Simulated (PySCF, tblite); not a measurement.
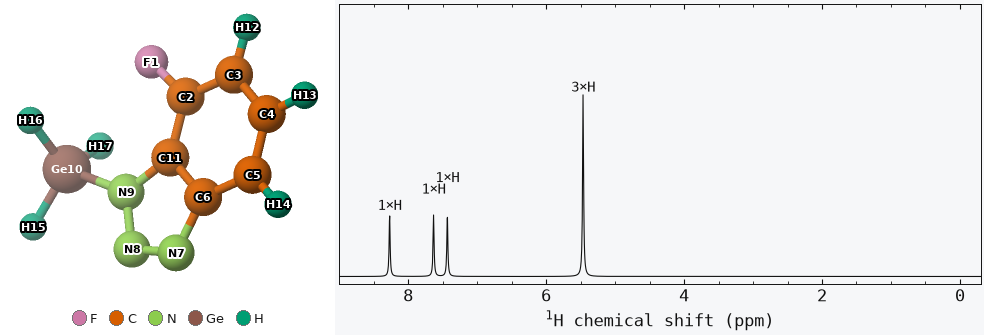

Spectrum and numbered structure of C₆H₆FGeN₃, SMILES Fc1cccc2nn[n]([GeH3])c12, singlet. GIAO shifts, PBE0/pcSseg-1 in PySCF, at a GFN2-xTB geometry (a minimum by its frequencies), against TMS for ¹H computed at the same level. Gas phase, fully decoupled, line heights follow the number of nuclei, widths are arbitrary (no quadrupolar broadening); values of one conformer, averaged over methyl-type rotors and exact or near symmetry.

Question: Which ¹H nuclei are the least shielded, and which the most?

Answer: Least shielded: H14 at 8.27 ppm. Most shielded: H15, H16 and H17 at 5.46 ppm.

Caveats: the tight-binding geometry is rougher than a DFT one and adds to the error; relativity, spin-orbit coupling included, is left out, which matters for Ge nuclei and their neighbours.

One of the runs behind this, the PBE0/pcSseg-1 NMR shielding run (17 atoms in its input), took 2.2 min of wall time on one thread (processor not recorded).
